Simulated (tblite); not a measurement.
**Run report: AlPH₆O₇, geometry relaxation (part 1 of 2)**

- system: AlPH₆O₇
- method: GFN2-xTB geometry optimisation, gas phase (tblite 0.8.0)

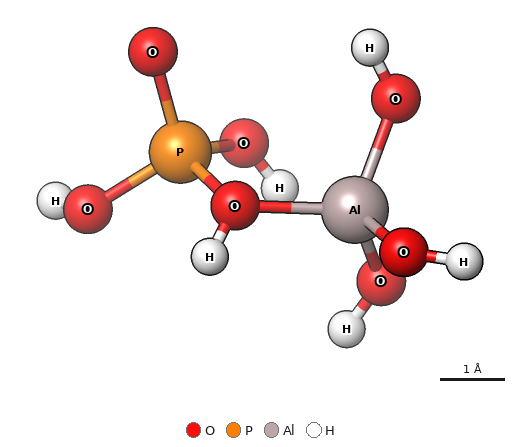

The structure as given in the input (ball-and-stick view, seen at a tilt). Sticks mark near contacts. Bond lengths as drawn: Al–O 1.86 to 1.89 Å, H–O 0.95 to 0.98 Å and O–P 1.72 to 1.75 Å.

### The input
```
{"job": {"kind": "relax", "xc": "GFN2-xTB", "basis": "xTB"}, "charge": 0, "multiplicity": 1}
O      3.515674    -1.669684    -0.508721
P      1.968500    -0.917976    -0.605111
O      1.501265    -0.756581    -2.283274
O      0.794716    -1.887714     0.231450
O      2.067545     0.673679     0.113840
Al     1.340776     0.787661     1.854025
O     -0.510383     0.613462     1.777431
O      2.091226    -0.568771     2.927575
O      1.785539     2.455438     2.569473
H      1.164130    -1.485461    -2.816142
H     -0.042056    -1.543232     0.531600
H      1.871132     1.403807    -0.458712
H     -1.076291     0.843487     1.012223
H      2.945256    -0.956892     2.801719
H      1.528513     2.778020     3.447041
```

The first line tells a small driver script what to run in tblite; the rest is the geometry in Å.

Launch command:
```bash
OMP_NUM_THREADS=1 python <driver script> task.json out
```

### What the program printed
```
step      E/eV     max force
  0    -960.51599    8.292
  1    -962.73522    4.051
  2    -962.73818   19.360
  3    -964.03021    1.738
  4    -964.26610    1.250
  5    -964.43762    1.202
  6    -964.50184    0.990
  7    -964.64172    1.364
  8    -964.71716    1.406
  9    -964.81132    1.057
 10    -964.86215    0.666
 11    -964.89802    0.762
 12    -964.93805    0.926
 13    -964.97758    0.642
 14    -965.02669    0.675
 15    -965.07599    0.954
 16    -965.12487    1.041
 17    -965.15255    0.685
 18    -965.17763    0.511
 19    -965.19686    0.627
 20    -965.22209    0.732
 21    -965.23396    0.459
 22    -965.24416    0.242
 23    -965.25047    0.333
 24    -965.25742    0.328
 25    -965.26222    0.173
 26    -965.26633    0.185
 27    -965.27091    0.273
 28    -965.27801    0.386
 29    -965.28745    0.351
 30    -965.29883    0.302
 31    -965.30688    0.277
 32    -965.31450    0.392
 33    -965.31947    0.245
 34    -965.32535    0.244
 35    -965.33091    0.267
 36    -965.33403    0.246
 37    -965.33624    0.104
 38    -965.33811    0.115
 39    -965.34081    0.272
 40    -965.34364    0.331
 41    -965.34503    0.234
 42    -965.34613    0.130
 43    -965.34684    0.084
 44    -965.34749    0.090
 45    -965.34846    0.090
 46    -965.34935    0.087
 47    -965.35020    0.065
 48    -965.35089    0.085
 49    -965.35163    0.092
 50    -965.35244    0.074
 51    -965.35298    0.055
 52    -965.35342    0.075
 53    -965.35399    0.100
 54    -965.35491    0.097
 55    -965.35610    0.120
 56    -965.35749    0.158
 57    -965.35903    0.186
 58    -965.36065    0.144
 59    -965.36034    0.343
 60    -965.36219    0.081
 61    -965.36273    0.073
 62    -965.36416    0.145
 63    -965.36512    0.134
 64    -965.36749    0.104
 65    -965.36881    0.115
 66    -965.36934    0.221
 67    -965.37037    0.085
 68    -965.37097    0.061
 69    -965.37262    0.080
 70    -965.37345    0.085
 71    -965.37476    0.069
 72    -965.37531    0.033
 73    -965.37551    0.056
 74    -965.37565    0.059
 75    -965.37583    0.052
 76    -965.37664    0.075
 77    -965.37720    0.098
 78    -965.37785    0.124
 79    -965.37821    0.080
 80    -965.37845    0.057
 81    -965.37865    0.035
 82    -965.37885    0.033
 83    -965.37907    0.056
 84    -965.37935    0.058
 85    -965.37956    0.034
 86    -965.37969    0.046
 87    -965.37987    0.027
 88    -965.38002    0.029
 89    -965.38023    0.028
 90    -965.38045    0.027
 91    -965.38062    0.037
 92    -965.38070    0.038
 93    -965.38083    0.029
 94    -965.38098    0.055
 95    -965.38132    0.072
 96    -965.38167    0.087
 97    -965.38224    0.097
 98    -965.38240    0.259
 99    -965.38318    0.088
100    -965.38340    0.034
101    -965.38358    0.084
102    -965.38378    0.085
103    -965.38420    0.074
104    -965.38461    0.071
105    -965.38513    0.055
106    -965.38316    0.458
107    -965.38543    0.060
108    -965.38554    0.039
109    -965.38568    0.031
110    -965.38572    0.024
111    -965.38586    0.027
112    -965.38595    0.029
113    -965.38610    0.029
114    -965.38630    0.041
115    -965.38651    0.063
116    -965.38672    0.065
117    -965.38690    0.053
118    -965.38702    0.030
119    -965.38713    0.030
120    -965.38724    0.029
121    -965.38737    0.047
122    -965.38753    0.036
123    -965.38774    0.044
124    -965.38783    0.026
125    -965.38789    0.033
126    -965.38793    0.016
127    -965.38798    0.019
128    -965.38807    0.032
129    -965.38819    0.033
130    -965.38836    0.048
131    -965.38857    0.050
132    -965.38887    0.068
133    -965.38913    0.046
134    -965.38956    0.050
135    -965.38972    0.048
136    -965.38984    0.036
137    -965.38992    0.031
138    -965.39004    0.031
139    -965.39018    0.039
140    -965.39034    0.037
141    -965.39051    0.045
142    -965.39069    0.040
143    -965.39093    0.057
144    -965.39120    0.056
145    -965.39148    0.056
146    -965.39170    0.102
147    -965.39200    0.048
148    -965.39235    0.055
149    -965.39271    0.046
150    -965.39314    0.056
151    -965.39370    0.070
152    -965.39450    0.117
153    -965.39586    0.111
154    -965.39488    0.318
155    -965.39803    0.155
156    -965.39887    0.201
157    -965.40152    0.149
158    -965.39982    0.387
159    -965.40468    0.172
160    -965.40614    0.109
161    -965.40813    0.217
162    -965.40992    0.134
163    -965.41149    0.073
164    -965.41311    0.121
165    -965.41444    0.126
166    -965.41578    0.096
167    -965.41767    0.136
168    -965.41953    0.114
169    -965.42198    0.135
170    -965.42339    0.196
171    -965.42529    0.184
172    -965.42707    0.125
173    -965.42826    0.102
174    -965.42945    0.132
175    -965.43075    0.163
176    -965.43181    0.118
177    -965.43285    0.112
178    -965.43328    0.240
179    -965.43455    0.089
180    -965.43503    0.075
181    -965.43583    0.062
182    -965.43631    0.068
183    -965.43697    0.069
184    -965.43750    0.046
185    -965.43800    0.055
186    -965.43845    0.096
187    -965.43898    0.108
188    -965.43938    0.076
189    -965.43957    0.081
190    -965.43973    0.044
191    -965.43988    0.043
192    -965.44005    0.039
193    -965.44018    0.041
194    -965.44032    0.033
195    -965.44041    0.020
196    -965.44047    0.017
197    -965.44051    0.015
198    -965.44053    0.013
199    -965.44054    0.010
200    -965.44055    0.014
201    -965.44055    0.014
202    -965.44067    0.007
```

### Trajectory as extended XYZ (Å, eV, eV/Å), 27 frames, from step=0 to step=202
```
15
Properties=species:S:1:pos:R:3:forces:R:3 step=0 energy=-960.51599
O     3.5157   -1.6697   -0.5087   -7.3890   3.7340  -0.4750
P     1.9685   -0.9180   -0.6051    5.1910  -5.0180   0.4320
O     1.5013   -0.7566   -2.2833    0.2300   0.8520   3.0790
O     0.7947   -1.8877    0.2315    2.6670   2.1120  -2.3290
O     2.0675    0.6737    0.1138   -0.8160  -2.3220  -1.0080
Al    1.3408    0.7877    1.8540   -0.8040   0.0250   4.2710
O    -0.5104    0.6135    1.7774    1.6770   0.2200  -1.6760
O     2.0912   -0.5688    2.9276   -1.1790   1.9090  -2.0190
O     1.7855    2.4554    2.5695   -0.5500  -1.6120  -0.8140
H     1.1641   -1.4855   -2.8161    0.2820  -0.0750   0.7650
H    -0.0421   -1.5432    0.5316   -0.1520   0.5570   0.2590
H     1.8711    1.4038   -0.4587    0.0300   0.5400  -0.5660
H    -1.0763    0.8435    1.0122    0.4930  -0.1970   1.1000
H     2.9453   -0.9569    2.8017    0.1100  -0.1160   0.0240
H     1.5285    2.7780    3.4470    0.2100  -0.6070  -1.0440
15
Properties=species:S:1:pos:R:3:forces:R:3 step=8 energy=-964.71716
O     3.3089   -1.5964   -0.5161    0.4900   0.0500  -0.1830
P     2.0207   -0.9526   -0.5738   -1.3360  -0.2930  -0.3260
O     1.4231   -0.6174   -2.0766    0.2380  -0.5600   0.5350
O     0.8892   -1.8399    0.1021   -0.1720   0.5710   0.0110
O     1.8897    0.5169    0.0637    0.0990   0.2040   0.4070
Al    1.2389    0.7801    2.1037    0.4000   0.0470  -0.3080
O    -0.3173    0.5501    1.6038   -0.0580  -0.6130   0.0890
O     2.0555   -0.5021    2.7238   -0.1190  -0.2390  -0.0520
O     1.7351    2.3380    2.4744   -0.0300   0.0740  -0.1130
H     1.2813   -1.4337   -2.5820    0.2350   0.5730   0.4050
H     0.1237   -1.3960    0.5095    0.6140   0.0290  -0.1020
H     1.9053    1.2835   -0.5074    0.0760  -0.0890  -0.1990
H    -1.0592    0.8493    1.1281   -0.7030   0.2920  -0.1840
H     2.8753   -0.9490    2.8249    0.1380  -0.1820   0.1010
H     1.5752    2.7383    3.3163    0.1290   0.1350  -0.0800
15
Properties=species:S:1:pos:R:3:forces:R:3 step=16 energy=-965.12487
O     3.3191   -1.5004   -0.5861    0.5280  -0.6550   0.3540
P     1.9875   -0.9600   -0.4820   -0.7260   0.4410  -0.6030
O     1.4100   -0.5513   -1.9437   -0.0880  -0.0600   0.0060
O     0.8093   -1.7753    0.1503    0.3300   0.2230   0.2100
O     1.9496    0.5441    0.1410   -0.1200   0.1770  -0.0070
Al    1.2120    0.7013    1.9430    0.1520   0.0460   0.1760
O    -0.3709    0.3219    1.4779    0.0230  -0.1190  -0.0940
O     2.0168   -0.5937    2.5718    0.0370  -0.2800  -0.0850
O     1.6382    2.2524    2.3697   -0.1380   0.1190  -0.0600
H     1.3996   -1.3279   -2.5047    0.0410   0.1840   0.0310
H     0.2307   -1.1888    0.6802    0.0870  -0.0480   0.0780
H     1.9689    1.1911   -0.5668    0.0700   0.0820   0.0310
H    -1.1214    0.8702    1.3097   -0.2370  -0.0050   0.0750
H     2.8060   -1.0011    2.8860   -0.0290  -0.0810   0.0970
H     1.6904    2.7869    3.1481    0.0680  -0.0250  -0.2090
15
Properties=species:S:1:pos:R:3:forces:R:3 step=24 energy=-965.25742
O     3.2817   -1.5716   -0.5323    0.2890  -0.0860  -0.0380
P     1.9849   -0.9324   -0.4873   -0.2790   0.1200  -0.1240
O     1.3984   -0.5267   -1.9427    0.0420  -0.0300   0.0780
O     0.8501   -1.7190    0.2221   -0.1190   0.0010  -0.0620
O     1.9700    0.5907    0.1158   -0.0530  -0.0280  -0.0130
Al    1.2085    0.6542    1.9301    0.0090  -0.0200  -0.0390
O    -0.3812    0.2949    1.4459   -0.0460   0.0670   0.0580
O     2.0167   -0.6790    2.4959    0.0520   0.0950   0.0360
O     1.5325    2.2352    2.3085   -0.0200   0.0150  -0.0210
H     1.4401   -1.2638   -2.5497    0.0490   0.0410   0.0530
H     0.2770   -1.1470    0.7722    0.0450  -0.0140  -0.0620
H     2.0225    1.2637   -0.5691    0.0220  -0.0710   0.1030
H    -1.1767    0.8126    1.4234    0.0170  -0.1290   0.0520
H     2.7550   -1.0557    2.9482   -0.0850  -0.0500   0.0090
H     1.7663    2.8133    3.0135    0.0780   0.0900  -0.0300
15
Properties=species:S:1:pos:R:3:forces:R:3 step=32 energy=-965.31450
O     3.2760   -1.5739   -0.5387    0.1980  -0.1210  -0.0900
P     1.9760   -0.9374   -0.5150   -0.3380   0.1990  -0.0010
O     1.4173   -0.5024   -1.9684    0.1310  -0.0480   0.0650
O     0.8067   -1.7010    0.1621   -0.0860  -0.1000   0.1030
O     1.9366    0.5576    0.1381   -0.0210   0.0940   0.0250
Al    1.2111    0.6764    1.9217   -0.1060  -0.0690   0.1770
O    -0.3878    0.3019    1.5085    0.0120  -0.1680  -0.0260
O     2.0686   -0.6237    2.4884   -0.0870   0.0920  -0.0460
O     1.4635    2.2711    2.2887   -0.0250  -0.0940  -0.1460
H     1.5230   -1.2181   -2.5911    0.0260   0.0210  -0.0210
H     0.2981   -1.1345    0.7814    0.0340   0.0160  -0.1140
H     2.0906    1.2702   -0.4808    0.0410   0.0360  -0.0910
H    -1.2663    0.6504    1.5618    0.0620  -0.0140   0.0350
H     2.6319   -1.1685    3.0094    0.0040  -0.0300   0.0380
H     1.9003    2.9010    2.8285    0.1550   0.1870   0.0910
15
Properties=species:S:1:pos:R:3:forces:R:3 step=40 energy=-965.34364
O     3.2575   -1.5724   -0.5566    0.1960  -0.0500   0.0120
P     1.9600   -0.9278   -0.5246   -0.2910   0.1580  -0.0100
O     1.4402   -0.4811   -1.9866    0.0070  -0.0400   0.0510
O     0.7874   -1.6988    0.1405    0.0060  -0.0310   0.0090
O     1.8873    0.5622    0.1402    0.0130   0.0220   0.0360
Al    1.1844    0.6942    1.9650    0.0700  -0.0240  -0.0290
O    -0.3957    0.2295    1.5673    0.0730  -0.0240   0.0350
O     2.0856   -0.5801    2.5128   -0.0370   0.0320   0.0090
O     1.4608    2.3026    2.2759    0.0460  -0.0200   0.0010
H     1.6025   -1.1784   -2.6172    0.0280   0.0090  -0.0320
H     0.2770   -1.1206    0.7470   -0.0320   0.0230  -0.0200
H     2.1556    1.2666   -0.4503    0.0340   0.0000  -0.0170
H    -1.2849    0.5345    1.6615   -0.0630   0.0340   0.0030
H     2.5258   -1.2246    3.0391    0.0200   0.0080   0.0150
H     2.0021    2.9636    2.6804   -0.0700  -0.0940  -0.0620
15
Properties=species:S:1:pos:R:3:forces:R:3 step=48 energy=-965.35089
O     3.2501   -1.5424   -0.5454    0.0750  -0.0250  -0.0330
P     1.9412   -0.9154   -0.5217   -0.0260  -0.0010  -0.0060
O     1.4214   -0.4837   -1.9868    0.0040  -0.0320   0.0140
O     0.7803   -1.6950    0.1478   -0.0390   0.0150  -0.0130
O     1.8718    0.5752    0.1372   -0.0400  -0.0180  -0.0330
Al    1.1901    0.6802    1.9596   -0.0050  -0.0040   0.0450
O    -0.3948    0.2050    1.5989   -0.0170  -0.0100  -0.0360
O     2.0844   -0.5814    2.5337    0.0370  -0.0250   0.0050
O     1.4649    2.2878    2.2518    0.0310   0.0540  -0.0060
H     1.6478   -1.1545   -2.6271    0.0160   0.0170  -0.0060
H     0.2474   -1.1076    0.7277   -0.0310   0.0040   0.0420
H     2.1948    1.2597   -0.4500    0.0210   0.0220   0.0400
H    -1.2836    0.5164    1.6871   -0.0130   0.0190   0.0000
H     2.5163   -1.2337    3.0572    0.0210   0.0110  -0.0050
H     2.0136    2.9587    2.6244   -0.0350  -0.0290  -0.0080
15
Properties=species:S:1:pos:R:3:forces:R:3 step=56 energy=-965.35749
O     3.2370   -1.5239   -0.5535    0.0230   0.0080   0.0350
P     1.9182   -0.9144   -0.5269   -0.0640  -0.0270  -0.0680
O     1.3979   -0.5146   -1.9981   -0.0210   0.0210  -0.0410
O     0.7589   -1.6883    0.1496   -0.0210  -0.0550   0.0160
O     1.8155    0.5750    0.1293    0.0970   0.0080  -0.1250
Al    1.1888    0.6634    1.9679    0.0150  -0.0010   0.0170
O    -0.4000    0.2000    1.6080   -0.0180  -0.0340   0.0330
O     2.1077   -0.5798    2.5489   -0.0120   0.0120  -0.0040
O     1.4767    2.2775    2.2133    0.0050   0.0160   0.0160
H     1.7055   -1.1410   -2.6505    0.0170   0.0210   0.0520
H     0.2175   -1.1043    0.7279    0.0260   0.0050   0.0020
H     2.2475    1.2580   -0.3875    0.0020  -0.0450   0.0690
H    -1.2810    0.5355    1.6841   -0.0290   0.0080   0.0100
H     2.5596   -1.2260    3.0649   -0.0180   0.0380  -0.0360
H     1.9957    2.9521    2.6169    0.0000   0.0250   0.0240
15
Properties=species:S:1:pos:R:3:forces:R:3 step=64 energy=-965.36749
O     3.2017   -1.5013   -0.5647   -0.0260  -0.0030  -0.0220
P     1.8676   -0.9206   -0.5589    0.0740  -0.0050   0.0230
O     1.3502   -0.5674   -2.0386   -0.0130   0.0160   0.0420
O     0.7140   -1.6916    0.1307    0.0000   0.0360   0.0100
O     1.7573    0.5691    0.0996   -0.0040   0.0550  -0.0300
Al    1.1744    0.6603    1.9691    0.0250  -0.0080   0.0030
O    -0.4183    0.1721    1.6583    0.0300   0.0330   0.0390
O     2.1331   -0.5449    2.5605   -0.0580   0.0370  -0.0550
O     1.5015    2.2740    2.1701   -0.0620  -0.0470  -0.0420
H     1.8114   -1.1100   -2.6736    0.0110   0.0000  -0.0310
H     0.2035   -1.1054    0.7343   -0.0120  -0.0310   0.0010
H     2.3641    1.2232   -0.2524    0.0150  -0.1020  -0.0080
H    -1.2856    0.5491    1.6991   -0.0210  -0.0260   0.0050
H     2.6031   -1.1976    3.0479    0.0120  -0.0350   0.0110
H     1.9674    2.9604    2.6129    0.0280   0.0810   0.0560
15
Properties=species:S:1:pos:R:3:forces:R:3 step=72 energy=-965.37531
O     3.1852   -1.4948   -0.5766    0.0030   0.0030   0.0280
P     1.8474   -0.9211   -0.5679    0.0070  -0.0300   0.0040
O     1.3308   -0.5931   -2.0512   -0.0180  -0.0060  -0.0070
O     0.6907   -1.6828    0.1259   -0.0130  -0.0090   0.0100
O     1.7429    0.5757    0.0770    0.0130   0.0040  -0.0060
Al    1.1689    0.6764    1.9629   -0.0040   0.0070  -0.0070
O    -0.4242    0.1761    1.7050    0.0100  -0.0180  -0.0260
O     2.1336   -0.5386    2.5250    0.0060   0.0060  -0.0230
O     1.4961    2.2911    2.1494    0.0200  -0.0030   0.0140
H     1.8607   -1.0705   -2.6870   -0.0230   0.0180   0.0130
H     0.2078   -1.1119    0.7644   -0.0060   0.0030  -0.0200
H     2.4666    1.1403   -0.1969    0.0190   0.0180   0.0130
H    -1.3029    0.5267    1.7261   -0.0060  -0.0070   0.0010
H     2.6045   -1.1843    3.0221    0.0050  -0.0130   0.0060
H     1.9375    2.9800    2.6163   -0.0130   0.0280  -0.0010
15
Properties=species:S:1:pos:R:3:forces:R:3 step=80 energy=-965.37845
O     3.1821   -1.4923   -0.5608    0.0100  -0.0130  -0.0240
P     1.8407   -0.9283   -0.5582   -0.0250   0.0150   0.0080
O     1.3061   -0.6129   -2.0382    0.0060   0.0040  -0.0200
O     0.6856   -1.6893    0.1370    0.0010   0.0130   0.0080
O     1.7482    0.5822    0.0681    0.0080  -0.0040   0.0010
Al    1.1754    0.6822    1.9500    0.0060  -0.0110   0.0030
O    -0.4179    0.1767    1.6889   -0.0050   0.0210  -0.0040
O     2.1407   -0.5457    2.4887    0.0190  -0.0180   0.0150
O     1.5197    2.2889    2.1581    0.0210   0.0190   0.0230
H     1.8523   -1.0475   -2.6898    0.0020  -0.0050   0.0180
H     0.1890   -1.1098    0.7579    0.0060   0.0040   0.0000
H     2.5142    1.1079   -0.1687   -0.0110  -0.0030   0.0240
H    -1.3001    0.5192    1.7208    0.0130  -0.0120   0.0000
H     2.6173   -1.1735    3.0046   -0.0180   0.0170  -0.0140
H     1.8922    3.0113    2.6359   -0.0330  -0.0270  -0.0380
```

Timing: the GFN2-xTB geometry optimisation behind this (15 atoms in its input) needed 3.9 s on one thread of Arm Neoverse V1. The host was shared, so the time is rough.
